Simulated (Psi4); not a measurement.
# CH2BrF (bromofluoromethane): B3LYP/cc-pVDZ

Aim: the vertical ionisation energy of CH2BrF (bromofluoromethane) at B3LYP/cc-pVDZ, from 2 runs. 

Program for the calculation: Psi4 1.11.

### Step 1. The structure to begin with

CH2BrF has 5 atoms, charge 0, and is taken as a singlet. As SMILES, `FCBr`. The shape is that of a PBE0-D4/def2-TZVP optimisation.

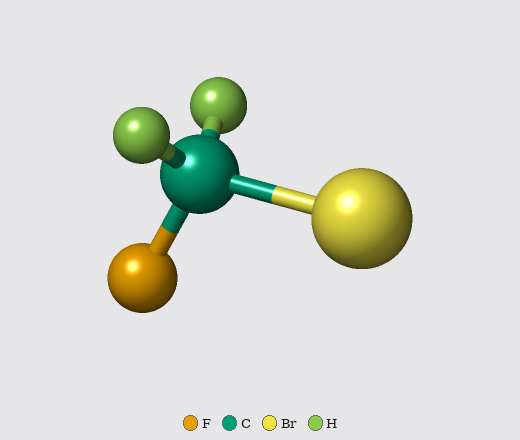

The structure, seen from a chosen angle (fluorine amber, carbon teal, bromine yellow, hydrogen green).

### Step 2. Energy and forces at B3LYP/cc-pVDZ

Contents of job.in:

```
memory 1600 mb

molecule m {
  F      0.686900     1.170700     0.163000
  C      0.150000    -0.066700     0.076600
  Br    -1.544900    -0.012500    -0.855200
  H      0.807700    -0.713600    -0.500400
  H     -0.049700    -0.451500     1.074600
  symmetry c1
  no_reorient
  no_com
}

set globals {
  basis cc-pVDZ
  reference rks
  puream true
  e_convergence 1e-09
  d_convergence 1e-08
  scf_type pk
  dft_radial_points 99
  dft_spherical_points 590
}

energy_value, wavefunction = gradient("b3lyp", return_wfn=True)
oeprop(wavefunction, "QUADRUPOLE", "LOWDIN_CHARGES", "MAYER_INDICES")
print_variables()
```

Run with:

```console
psi4 -i job.in -o job.out -n 1
```

job.out, cut to the lines that bear on the results:

```text
[...]
  Running in c1 symmetry.
[...]
  Nuclear repulsion =  165.599950115926788
[...]
  Multiplicity = 1
[...]
  Nalpha       = 26
  Nbeta        = 26
[...]
    Number of basis functions: 65
[...]
   @RKS iter   1: -2713.15259035626968   -1.49360e+00   9.62563e-03 DIIS/ADIIS
[...]
   @RKS iter  10: -2713.29744606677605   -9.54969e-12   6.09803e-09 DIIS
[...]
    Orbital Energies [Eh]
    ---------------------
    Doubly Occupied:
       1A   -482.876366     2A    -62.528730     3A    -56.345530
       4A    -56.342269     5A    -56.342074     6A    -24.709984
       7A    -10.321049     8A     -8.709777     9A     -6.539917
      10A     -6.527497    11A     -6.526811    12A     -2.650273
      13A     -2.646853    14A     -2.646316    15A     -2.636422
      16A     -2.636415    17A     -1.232213    18A     -0.814871
      19A     -0.680929    20A     -0.527545    21A     -0.526624
      22A     -0.480544    23A     -0.378813    24A     -0.357734
      25A     -0.296561    26A     -0.286401
[...]
  @RKS Final Energy: -2713.29744606677605
   => Energetics <=
    Nuclear Repulsion Energy =            165.5999501159267879
    One-Electron Energy =               -4103.5022448997096944
    Two-Electron Energy =                1311.4868434039058229
    DFT Exchange-Correlation Energy =     -86.8819946868988069
    Empirical Dispersion Energy =           0.0000000000000000
    VV10 Nonlocal Energy =                  0.0000000000000000
    Total Energy =                      -2713.2974460667760468
[...]
  -Total Gradient:
     Atom            X                  Y                   Z
    ------   -----------------  -----------------  -----------------
       1       -0.004089740915    -0.008610729266    -0.000791152555
       2       -0.003361407826    -0.000128533045    -0.001800278031
       3        0.009881645295     0.000349165808     0.005318508750
       4       -0.003741051019     0.004968735806     0.003284107757
       5        0.001322398244     0.003429294906    -0.006006059268
[...]
 Multipole Moments:
 ------------------------------------------------------------------------------------
     Multipole            Electronic (a.u.)      Nuclear  (a.u.)        Total (a.u.)
 ------------------------------------------------------------------------------------
 L = 1.  Multiply by 2.5417464519 to convert [e a0] to [Debye]
 Dipole X            :         87.6829539          -87.3646844            0.3182695
 Dipole Y            :        -16.6660935           16.1259779           -0.5401156
 Dipole Z            :         52.1006071          -51.8374553            0.2631518
 Magnitude           :                                                    0.6799038
 L = 2.  Multiply by 1.3450342976 to convert [e a0^2] to [Debye ang]
 Quadrupole XX       :       -338.6481305          316.2941908          -22.3539398
 Quadrupole XY       :        -26.8752389           26.0663201           -0.8089188
[...]
```

Run time: 40 s. Hardware: 1 thread of Intel Xeon Platinum 8375C at 2.90GHz (Ice Lake), shared host; peak memory 0.94 GiB.

### Step 3. The doublet cation: the energy at UB3LYP/cc-pVDZ

Contents of ch2brf.inp:

```
memory 1600 MB

molecule mol {
  1 2
  F
  C 1 R2
  Br 2 R3 1 A3
  H 2 R4 1 A4 3 D4
  H 2 R5 4 A5 1 D5

  R2 = 1.351623
  R3 = 1.93491
  A3 = 110.6766
  R4 = 1.088107
  A4 = 109.75951
  D4 = 117.76107
  R5 = 1.088097
  A5 = 112.77145
  D5 = -122.70657
  symmetry c1
  no_reorient
  no_com
}

set reference uks
set puream true
set e_convergence 1e-09
set d_convergence 1e-08
set scf_type pk
set dft_radial_points 99
set dft_spherical_points 590
set maxiter 100

e, wfn = energy('b3lyp/cc-pVDZ', return_wfn=True)
oeprop(wfn, 'MAYER_INDICES', 'WIBERG_LOWDIN_INDICES', 'MULLIKEN_CHARGES', title='B3LYP')
print_variables()
```

Run with:

```console
psi4 -n 1 ch2brf.inp ch2brf.out
```

ch2brf.out, cut to the lines that bear on the results:

```text
[...]
  Running in c1 symmetry.
[...]
  Nuclear repulsion =  165.599933185765821
[...]
  Multiplicity = 2
[...]
  Nalpha       = 26
  Nbeta        = 25
[...]
    Number of basis functions: 65
[...]
   @UKS iter   1: -2712.82412409063863   -1.16514e+00   7.80155e-03 ADIIS/DIIS
[...]
   @UKS iter  13: -2712.89881416955677   -3.18323e-12   5.67031e-09 DIIS
[...]
   @S^2 Observed:                7.519416243E-01
[...]
  @UKS Final Energy: -2712.89881416955677
   => Energetics <=
    Nuclear Repulsion Energy =            165.5999331857658206
    One-Electron Energy =               -4087.2438099209566644
    Two-Electron Energy =                1295.3328112335634614
    DFT Exchange-Correlation Energy =     -86.5877486679290200
    Empirical Dispersion Energy =           0.0000000000000000
    VV10 Nonlocal Energy =                  0.0000000000000000
    Total Energy =                      -2712.8988141695567720
  UHF NO Occupations:
  HONO-2 :   24  A 1.9998125
  HONO-1 :   25  A 1.9994777
[...]
 Multipole Moments:
 ------------------------------------------------------------------------------------
     Multipole            Electronic (a.u.)      Nuclear  (a.u.)        Total (a.u.)
 ------------------------------------------------------------------------------------
 L = 1.  Multiply by 2.5417464519 to convert [e a0] to [Debye]
 Dipole X            :         -0.0000243            0.0000335            0.0000091
 Dipole Y            :         -5.9440085            6.6470540            0.7030455
 Dipole Z            :          2.5160611           -1.8518457            0.6642154
 Magnitude           :                                                    0.9671893
[...]
  Mulliken Charges: (a.u.)
   Center  Symbol    Alpha    Beta     Spin     Total
       1     F     4.56513  4.52604  0.03909 -0.09116
       2     C     2.92541  2.92843 -0.00301  0.14616
       3    BR    17.63485 16.77701  0.85784  0.58814
       4     H     0.43731  0.38426  0.05305  0.17843
       5     H     0.43730  0.38427  0.05304  0.17843
   Total alpha = 26.00000, Total beta = 25.00000, Total charge =  1.00000
  Mayer Bond Indices:
  Total Bond Index:
[...]
```

It took 23 s on 1 thread of Intel Xeon Platinum 8375C at 2.90GHz (Ice Lake), shared host; peak memory 0.93 GiB.

### Step 4. Outcome

Level: B3LYP/cc-pVDZ.

| quantity | value |
| --- | --- |
| singlet CH2BrF: total energy | -2713.29745 Eh |
| singlet CH2BrF: dipole moment | 1.73 D |
| singlet CH2BrF: HOMO energy | -7.79 eV |
| singlet CH2BrF: LUMO energy | -0.14 eV |
| singlet CH2BrF: HOMO–LUMO gap | 7.66 eV |
| singlet CH2BrF: largest force on an atom | 0.577 eV/Å |
| doublet cation: total energy | -2712.89881 Eh |
| doublet cation: HOMO energy (highest over α and β) | -16.06 eV |
| doublet cation: LUMO energy (lowest over α and β) | -13.84 eV |
| doublet cation: ⟨S²⟩ | 0.752 |
| vertical ionisation energy (to the doublet cation) | 10.847 eV |

**Reading.** Removing an electron at fixed nuclei costs 10.85 eV (250 kcal/mol). The largest force (singlet CH2BrF) is 0.58 eV/Å: the shape isn't a stationary point for this species at this level. −ε(HOMO) before ionisation, 7.79 eV, is 3.05 eV below this ionisation energy. Mulliken charges (doublet cation) run from -0.09 on F1 to +0.59 on Br3.
